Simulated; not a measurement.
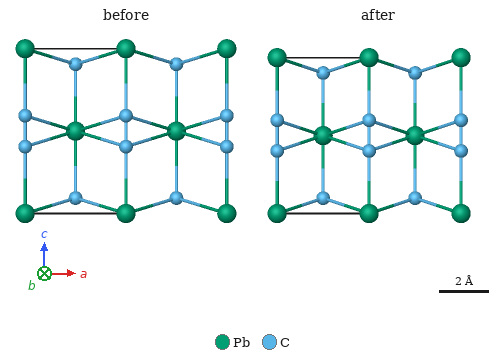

The structure of crystalline PbC$_{2}$ (a generated structure, set up in I4/mmm) before (left) and after (right) a relaxation, at one scale.

The picture is a ball-and-stick view of the conventional cell (2 times the calculation's cell), repeated 2 × 1 × 1 with one cell outlined, seen along the b axis. Lengths and directions refer to the drawn axes.

Case: relaxed at 21 GPa.

The calculation used an electronic-structure code, DFT PBE, scalar-relativistic, plane waves, PAW. Settings: plane-wave cutoff 420 eV; k-point mesh 10 × 10 × 10; occupations fixed; target pressure 21 GPa; no spin polarisation; cell and atoms relaxed; force threshold 0.001 eV/Å; at most 60 steps.

Describe what moved and what it gained.

After 7 accepted moves (9 points after the start) the energy has risen by 0.649 eV per cell of the calculation. With the target pressure of 21 GPa, the enthalpy E + pV changes by −0.962 eV per cell of the calculation. Largest force component: 0.00013 eV/Å at the start, 0.00063 eV/Å at the end. The pressure goes from 0.00 to 21.00 GPa. The SCF was repeated twice at an unchanged geometry on a basis and grid sized afresh for the cell, which shifted the energy by 6.0 meV per cell of the calculation at most. The largest moves relative to the cell, 0.029 Å, are those of C atoms. Pb stays in place. The volume changes by −21.3 %, with a = b 4.132 → 3.769 Å (−8.8 %), c 6.753 → 6.388 Å (−5.4 %). Near-neighbour distances that change, for instance: C–Pb 2.990 → 2.738 Å, C–Pb 2.742 → 2.565 Å, C–C 1.268 → 1.257 Å. The space group stays I4/mmm (No. 139).

Timing: the PBE cell relaxation behind this (3 atoms in its input) took 45 s of wall time on one thread (processor not recorded). The program was a development build.
